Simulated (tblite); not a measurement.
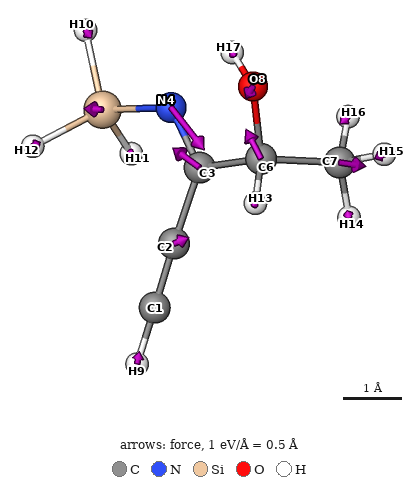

Starting geometry of C5H9NOSi with the computed forces as purple arrows. A ball-and-stick model, seen at a tilt.

All numbers below come from GFN2-xTB geometry optimisation, gas phase in tblite 0.8.0. 

### What follows when this structure is relaxed?

It isn't relaxed: the largest force vector, on the N atom, is 2.28 eV/Å. The final displacements have little in common with the starting forces (cosine between the two patterns 0.11). An H atom moves most after the best rigid fit: 1.37 Å. Largest moves by element: H 1.37 Å, C 0.61 Å, N 0.26 Å, Si 0.24 Å, O 0.21 Å. Near-neighbour distances that change, for instance: C–N 1.300 → 1.261 Å, C–O 1.427 → 1.399 Å, H–Si 1.488 → 1.461 Å, C–C 1.443 → 1.421 Å. Among the angles between lasting bonds that change: C–N–Si 124.7° → 135.6°, N–Si–H 109.3° → 117.0°, N–Si–H 108.4° → 102.6°. Among other motions, groups turn about N–Si by about 60°. After 160 geometry steps the energy has fallen by 5.89 kcal/mol.

Cost: the GFN2-xTB geometry optimisation behind this (17 atoms in its input) needed 1.9 s on one thread of Arm Neoverse N1, with a peak memory of 0.18 GiB. The host was shared with other jobs.
